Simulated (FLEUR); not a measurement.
System: HPbNO₄, space group P1 (No. 1) (cell built by us, not taken from a database).

Structure:
```cif
data_structure
_symmetry_space_group_name_H-M 'P 1'
_symmetry_Int_Tables_number 1
_cell_length_a 3.8578
_cell_length_b 5.5352
_cell_length_c 6.0554
_cell_angle_alpha 106.621
_cell_angle_beta 93.975
_cell_angle_gamma 90.445
_cell_volume 123.55
loop_
_atom_site_label
_atom_site_type_symbol
_atom_site_fract_x
_atom_site_fract_y
_atom_site_fract_z
_atom_site_occupancy
H1 H 0.10913 0.65718 0.54463 1
Pb1 Pb 0.61029 0.52127 0.15100 1
N1 N 0.91580 0.96263 0.95867 1
O1 O 0.01384 0.13639 0.88084 1
O2 O 0.72398 0.01057 0.12858 1
O3 O 0.00389 0.73732 0.87043 1
O4 O 0.11927 0.59324 0.37651 1
```

How it was computed, with FLEUR MaX-R8.1 (later development tree): all-electron LAPW DFT, no spin polarisation; energies at scaled volumes of the given cell, shape and fractions fixed, counted from the fit's minimum, third-order Birch-Murnaghan fit. Level: PBE.

k mesh 4×3×3; occupations Fermi–Dirac; smearing width 0.05 eV; potentials all electron; program settings basis FLAPW, kmax 6.3 1/bohr.

What does the calculation give for the energy against volume? The volume takes the values 16.59, 16.94, 17.65, 18.36, 18.71 Å³/atom.

A third-order Birch–Murnaghan fit gives V0 = 17.65 Å³/atom, B0 = 74.9 GPa and B′ = 3.1. The energy is 16.21 meV/atom at volume 16.59 Å³/atom and 13.51 meV/atom at 18.71 Å³/atom; the lowest computed point is at volume 17.65 Å³/atom (−0.20 meV/atom), and no other minimum shows.

| volume (Å³/atom) | energy (meV/atom) |
| --- | --- |
| 16.59 | 16.21 |
| 16.94 | 7.22 |
| 17.65 | −0.20 |
| 18.36 | 6.39 |
| 18.71 | 13.51 |

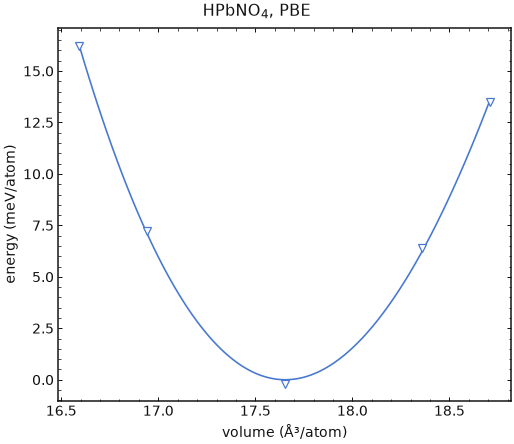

Note: spin-orbit coupling left out, heavy elements; shape and atomic fractions are frozen while scaling, which makes layered, chain and framework solids too stiff.
